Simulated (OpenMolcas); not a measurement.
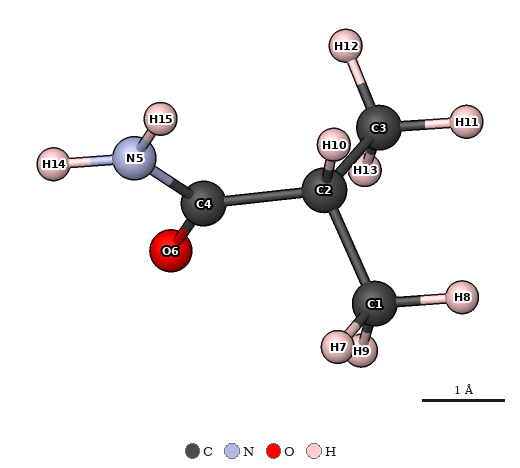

The structure (ball-and-stick view, seen at a tilt; atoms are numbered from 1 in the order of the input). Bond lengths as drawn: C–C 1.53 Å, C–H 1.09 Å, C–N 1.35 Å, C–O 1.21 Å and H–N 1.00 to 1.01 Å.

**Single-point calculation of C$_{4}$H$_{9}$NO (part 1 of 4)**

System: C$_{4}$H$_{9}$NO (isobutyramide), SMILES CC(C)C(N)=O.
Method: CASSCF/ANO-XS-VDZP, DKH2 (OpenMolcas 26.06).

The geometry comes from this level: GFN2-xTB.

## Input file
```
>>> EXPORT MOLCAS_PRINT=2

&GATEWAY
 Coord=mol.xyz
 Basis=ANO-XS-MB
 Group=NoSym

&SEWARD
 Relativistic=R02E00

&RASSCF
 FileOrb=$CurrDir/step1.ScfOrb
 Spin=1
 Nactel=2 0 0
 Inactive=23
 Ras2=2
 OrbListing=Nothing
>>> COPY $Project.RunFile RUNFIL1
>>> COPY $Project.RasOrb INPORB

&GATEWAY
 Coord=mol.xyz
 Basis=ANO-XS-VDZP
 Group=NoSym
 RICD

&SEWARD
 Relativistic=R02E00
>>> COPY $Project.RunFile RUNFIL2

&EXPBAS

&RASSCF
 FileOrb=$Project.ExpOrb
 Spin=1
 Nactel=2 0 0
 Inactive=23
 Ras2=2
 OrbListing=Nothing
 OrbAppear=Compact
```

## File mol.xyz
```
15

C     -0.886030    -1.359860    -0.011830
C      0.164050    -0.271770    -0.236090
C     -0.080030     0.455430    -1.558170
C      0.062840     0.739960     0.900790
N      1.184750     0.872160     1.648920
O     -0.936460     1.381950     1.129010
H     -0.689360    -1.899860     0.912070
H     -0.881380    -2.067860    -0.837440
H     -1.870710    -0.904930     0.057920
H      1.161580    -0.723050    -0.245540
H     -0.084130    -0.251210    -2.384680
H      0.694490     1.198310    -1.737710
H     -1.041160     0.961720    -1.521470
H      1.182170     1.524060     2.415780
H      2.019390     0.344950     1.468440
```

Run on 1 thread of Arm Neoverse V1, 24 GiB of memory available, shared host.

Run as:
```bash
export MOLCAS_MEM=1860
pymolcas step2.input > step2.log
```

## Output
```
--- Start Module: gateway ---

                                              &GATEWAY

                       available to each process: 1.9 GB of memory, 1 thread

++    Symmetry information:
      ---------------------

                    Character Table for C1

                             E
                    a        1  x, y, xy, Rz, z, xz, Ry, yz, Rx, I
--

++    Basis set information:
      ----------------------

      Basis set label: C.ANO-XS...2S1P.

      Electronic valence basis set:
      ------------------
      Associated Effective Charge   6.000000 au
      Associated Actual Charge      6.000000 au
      Nuclear Model: Finite nucleus - Gaussian distribution
        Gaussian exponent, Xi/bohr**(-2):  6.80775E+08

      Shell  nPrim  nBasis  Cartesian Spherical Contaminant
         s       8       2        X
         p       4       1        X

      Basis set label: N.ANO-XS...2S1P.

      Electronic valence basis set:
      ------------------
      Associated Effective Charge   7.000000 au
      Associated Actual Charge      7.000000 au
      Nuclear Model: Finite nucleus - Gaussian distribution
        Gaussian exponent, Xi/bohr**(-2):  6.28656E+08

      Shell  nPrim  nBasis  Cartesian Spherical Contaminant
         s       8       2        X
         p       4       1        X

      Basis set label: O.ANO-XS...2S1P.

      Electronic valence basis set:
      ------------------
      Associated Effective Charge   8.000000 au
      Associated Actual Charge      8.000000 au
      Nuclear Model: Finite nucleus - Gaussian distribution
        Gaussian exponent, Xi/bohr**(-2):  5.86314E+08

      Shell  nPrim  nBasis  Cartesian Spherical Contaminant
         s       8       2        X
         p       4       1        X

      Basis set label: H.ANO-XS...1S.

      Electronic valence basis set:
      ------------------
      Associated Effective Charge   1.000000 au
      Associated Actual Charge      1.000000 au
      Nuclear Model: Finite nucleus - Gaussian distribution
        Gaussian exponent, Xi/bohr**(-2):  2.12482E+09

      Shell  nPrim  nBasis  Cartesian Spherical Contaminant
         s       4       1        X
--

++    Molecular structure info:
      -------------------------

                    ************************************************
                    **** Cartesian Coordinates / bohr, angstrom ****
                    ************************************************

     Center  Label                x              y              z                     x              y              z
        1      C1              -1.674354      -2.569763      -0.022355             -0.886030      -1.359860      -0.011830
        2      C2               0.310010      -0.513571      -0.446145              0.164050      -0.271770      -0.236090
        3      C3              -0.151235       0.860638      -2.944515             -0.080030       0.455430      -1.558170
        4      C4               0.118750       1.398322       1.702246              0.062840       0.739960       0.900790
        5      N5               2.238853       1.648144       3.116007              1.184750       0.872160       1.648920
        6      O6              -1.769653       2.611507       2.133520             -0.936460       1.381950       1.129010
        7      H7              -1.302702      -3.590215       1.723563             -0.689360      -1.899860       0.912070
        8      H8              -1.665567      -3.907689      -1.582532             -0.881380      -2.067860      -0.837440
        9      H9              -3.535130      -1.710070       0.109453             -1.870710      -0.904930       0.057920
       10      H10              2.195068      -1.366366      -0.464003              1.161580      -0.723050      -0.245540
       11      H11             -0.158983      -0.474718      -4.506392             -0.084130      -0.251210      -2.384680
       12      H12              1.312396       2.264478      -3.283796              0.694490       1.198310      -1.737710
       13      H13             -1.967507       1.817387      -2.875162             -1.041160       0.961720      -1.521470
       14      H14              2.233978       2.880056       4.565163              1.182170       1.524060       2.415780
       15      H15              3.816094       0.651861       2.774949              2.019390       0.344950       1.468440

                    ***************************************
                    *    InterNuclear Distances / bohr    *
                    ***************************************

               1 C1            2 C2            3 C3            4 C4            5 N5            6 O6
    1 C1       0.000000
    2 C2       2.888810        0.000000
    3 C3       4.756738        2.888433        0.000000
    4 C4       4.683500        2.882274        4.685550        0.000000
    5 N5       6.553873        4.591555        6.562211        2.560462        0.000000
    6 O6       5.612703        4.554754        5.609924        2.285581        4.238098        0.000000
    7 H7       2.056132        4.095633        6.551863        5.187146        6.474713        6.232773
    8 H8       2.055304        4.088314        5.185088        6.490555        8.257605        7.504651
    9 H9       2.054004        4.065144        5.233163        5.054694        7.325015        5.088200
   10 H10      4.076229        2.069064        4.076472        4.080102        4.680349        6.187860
   11 H11      5.176113        4.087428        2.054920        6.490963        8.267837        7.497164
   12 H12      6.551912        4.095680        2.056233        5.199580        6.495820        6.242336
   13 H13      5.241329        4.064550        2.054027        5.047846        7.322309        5.075102
   14 H14      8.125325        6.350714        8.134036        3.855647        1.902021        4.691915
   15 H15      6.953330        4.901664        6.963875        3.921511        1.896467        5.954176

               7 H7            8 H8            9 H9           10 H10          11 H11          12 H12
    7 H7       0.000000
    8 H8       3.341066        0.000000
    9 H9       3.335271        3.344788        0.000000
   10 H10      4.686720        4.755411        5.769068        0.000000
   11 H11      7.058806        4.754371        5.850683        4.762090        0.000000
   12 H12      8.135712        7.061034        7.128090        4.681172        3.341091        0.000000
   13 H13      7.129684        5.876952        4.879377        5.768623        3.344461        3.335362
   14 H14      7.902354        9.953596        8.614244        6.582259        9.963627        7.926815
   15 H15      6.730728        8.356180        8.168481        4.146297        8.371879        6.751106

              13 H13          14 H14          15 H15
   13 H13      0.000000
   14 H14      8.610468        0.000000
   15 H15      8.168981        3.266926        0.000000

                    *******************************************
                    *    InterNuclear Distances / angstrom    *
                    *******************************************

               1 C1            2 C2            3 C3            4 C4            5 N5            6 O6
    1 C1       0.000000
    2 C2       1.528692        0.000000
    3 C3       2.517157        1.528493        0.000000
    4 C4       2.478401        1.525233        2.479487        0.000000
    5 N5       3.468160        2.429746        3.472572        1.354938        0.000000
    6 O6       2.970115        2.410272        2.968644        1.209478        2.242705        0.000000
    7 H7       1.088058        2.167316        3.467097        2.744919        3.426271        3.298242
    8 H8       1.087620        2.163443        2.743831        3.434654        4.369736        3.971291
    9 H9       1.086932        2.151181        2.769271        2.674829        3.876231        2.692560
   10 H10      2.157048        1.094901        2.157176        2.159097        2.476734        3.274475
   11 H11      2.739081        2.162974        1.087417        3.434870        4.375151        3.967329
   12 H12      3.467123        2.167340        1.088111        2.751499        3.437440        3.303302
   13 H13      2.773592        2.150867        1.086944        2.671205        3.874799        2.685628
   14 H14      4.299737        3.360653        4.304346        2.040320        1.006506        2.482854
   15 H15      3.679544        2.593849        3.685124        2.075174        1.003567        3.150814

               7 H7            8 H8            9 H9           10 H10          11 H11          12 H12
    7 H7       0.000000
    8 H8       1.768016        0.000000
    9 H9       1.764949        1.769986        0.000000
   10 H10      2.480105        2.516455        3.052859        0.000000
   11 H11      3.735360        2.515905        3.096048        2.519989        0.000000
   12 H12      4.305233        3.736538        3.772023        2.477169        1.768029        0.000000
   13 H13      3.772866        3.109949        2.582055        3.052624        1.769813        1.764997
   14 H14      4.181746        5.267216        4.558462        3.483181        5.272525        4.194690
   15 H15      3.561748        4.421900        4.322574        2.194126        4.430207        3.572531

              13 H13          14 H14          15 H15
   13 H13      0.000000
   14 H14      4.556464        0.000000
   15 H15      4.322839        1.728783        0.000000

                    **************************************
                    *    Valence Bond Angles / degree    *
                    **************************************
                          Atom centers                 Phi
                      2 C2       1 C1       7 H7       110.71
                      2 C2       1 C1       8 H8       110.43
                      2 C2       1 C1       9 H9       109.50
                      7 H7       1 C1       8 H8       108.71
                      7 H7       1 C1       9 H9       108.48
                      8 H8       1 C1       9 H9       108.97
                      1 C1       2 C2       3 C3       110.84
                      1 C1       2 C2       4 C4       108.49
                      1 C1       2 C2      10 H10      109.49
                      3 C3       2 C2       4 C4       108.57
                      3 C3       2 C2      10 H10      109.52
                      4 C4       2 C2      10 H10      109.89
                      2 C2       3 C3      11 H11      110.42
                      2 C2       3 C3      12 H12      110.72
                      2 C2       3 C3      13 H13      109.49
                     11 H11      3 C3      12 H12      108.72
                     11 H11      3 C3      13 H13      108.97
                     12 H12      3 C3      13 H13      108.48
                      2 C2       4 C4       5 N5       114.92
                      2 C2       4 C4       6 O6       123.20
                      5 N5       4 C4       6 O6       121.88
                      4 C4       5 N5      14 H14      118.80
                      4 C4       5 N5      15 H15      122.55
                     14 H14      5 N5      15 H15      118.65

           ***************************************************************
           *              Valence Dihedral Angles / degree               *
           ***************************************************************
                    Atom centers                       Phi1     Phi2     Theta
           7 H7       1 C1       2 C2      10 H10       110.71   109.49    57.02
           8 H8       1 C1       2 C2      10 H10       110.43   109.49   -63.42
           9 H9       1 C1       2 C2      10 H10       109.50   109.49   176.59
           3 C3       2 C2       1 C1       7 H7        110.84   110.71   177.96
           3 C3       2 C2       1 C1       8 H8        110.84   110.43    57.51
           3 C3       2 C2       1 C1       9 H9        110.84   109.50   -62.48
           4 C4       2 C2       1 C1       7 H7        108.49   110.71   -62.91
           4 C4       2 C2       1 C1       8 H8        108.49   110.43   176.64
           4 C4       2 C2       1 C1       9 H9        108.49   109.50    56.65
           1 C1       2 C2       3 C3      11 H11       110.84   110.42   -56.94
           1 C1       2 C2       3 C3      12 H12       110.84   110.72  -177.40
           1 C1       2 C2       3 C3      13 H13       110.84   109.49    63.03
           4 C4       2 C2       3 C3      11 H11       108.57   110.42  -176.02
           4 C4       2 C2       3 C3      12 H12       108.57   110.72    63.52
           4 C4       2 C2       3 C3      13 H13       108.57   109.49   -56.05
          10 H10      2 C2       3 C3      11 H11       109.52   110.42    63.98
          10 H10      2 C2       3 C3      12 H12       109.52   110.72   -56.48
          10 H10      2 C2       3 C3      13 H13       109.52   109.49  -176.05
           1 C1       2 C2       4 C4       5 N5        108.49   114.92   119.50
           1 C1       2 C2       4 C4       6 O6        108.49   123.20   -60.47
           3 C3       2 C2       4 C4       5 N5        108.57   114.92  -119.95
           3 C3       2 C2       4 C4       6 O6        108.57   123.20    60.08
           5 N5       4 C4       2 C2      10 H10       114.92   109.89    -0.18
           6 O6       4 C4       2 C2      10 H10       123.20   109.89   179.84
           2 C2       4 C4       5 N5      14 H14       114.92   118.80  -179.95
           2 C2       4 C4       5 N5      15 H15       114.92   122.55     0.04
           6 O6       4 C4       5 N5      14 H14       121.88   118.80     0.02
           6 O6       4 C4       5 N5      15 H15       121.88   122.55  -179.98
--

            Nuclear Potential Energy            249.07201955 au

--- Stop Module: gateway /rc=_RC_ALL_IS_WELL_ ---

--- Start Module: seward ---

                                              &SEWARD

                       available to each process: 1.9 GB of memory, 1 thread

               SEWARD will generate:
                  Multipole Moment integrals up to order  2
                  Kinetic Energy integrals
                  Nuclear Attraction integrals (finite nuclei - Gaussian type)
                  One-Electron Hamiltonian integrals
                  Velocity integrals
                  Relativistic Douglas-Kroll-Hess integrals:
                    - Parametrization         : EXP
                    - DKH order of Hamiltonian: 2
                    - DKH order of Properties : 0
                         - multipole moment operators
                         - electric potential operators
                         - contact operators
                  Orbital angular momentum around ( -0.1468   0.5914   0.6163 )
                  Velocity quadrupole around ( -0.1468   0.5914   0.6163 )
                  Two-Electron Repulsion integrals

                   Integrals are discarded if absolute value <: 1.00E-14
                   Integral cutoff threshold is set to       <: 1.00E-16

            Nuclear Potential Energy            249.07201955 au

      Basis set specifications :
      Symmetry species         a
      Basis functions           39

--- Stop Module: seward /rc=_RC_ALL_IS_WELL_ ---
--- Module seward spent 1 second ---

--- Start Module: rasscf ---

                                              &RASSCF

                       available to each process: 1.9 GB of memory, 1 thread

      Header of the ONEINT file:
      --------------------------

      OrdInt status: non-squared

      Cartesian coordinates in angstrom:
      -----------------------------------------------------
      No.  Label        X            Y            Z
      -----------------------------------------------------
       1   C1        -0.88603000  -1.35986000  -0.01183000
       2   C2         0.16405000  -0.27177000  -0.23609000
       3   C3        -0.08003000   0.45543000  -1.55817000
       4   C4         0.06284000   0.73996000   0.90079000
       5   N5         1.18475000   0.87216000   1.64892000
       6   O6        -0.93646000   1.38195000   1.12901000
       7   H7        -0.68936000  -1.89986000   0.91207000
       8   H8        -0.88138000  -2.06786000  -0.83744000
       9   H9        -1.87071000  -0.90493000   0.05792000
      10   H10        1.16158000  -0.72305000  -0.24554000
      11   H11       -0.08413000  -0.25121000  -2.38468000
      12   H12        0.69449000   1.19831000  -1.73771000
      13   H13       -1.04116000   0.96172000  -1.52147000
      14   H14        1.18217000   1.52406000   2.41578000
      15   H15        2.01939000   0.34495000   1.46844000
      -----------------------------------------------------
      Nuclear repulsion energy =  249.07201955

++    Wave function specifications:
      -----------------------------

      Number of closed shell electrons          46
      Number of electrons in active shells       2
      Max number of holes in RAS1 space          0
      Max nr of electrons in RAS3 space          0
      Number of inactive orbitals               23
      Number of active orbitals                  2
      Number of secondary orbitals              14
      Spin quantum number                      0.0
      State symmetry                             1
--

++    Orbital specifications:
      -----------------------
```

Time and hardware: the OpenMolcas run behind this (15 atoms in its input) took 17 s of wall time on one thread of Arm Neoverse V1. The machine was shared with other jobs, which can slow a run.
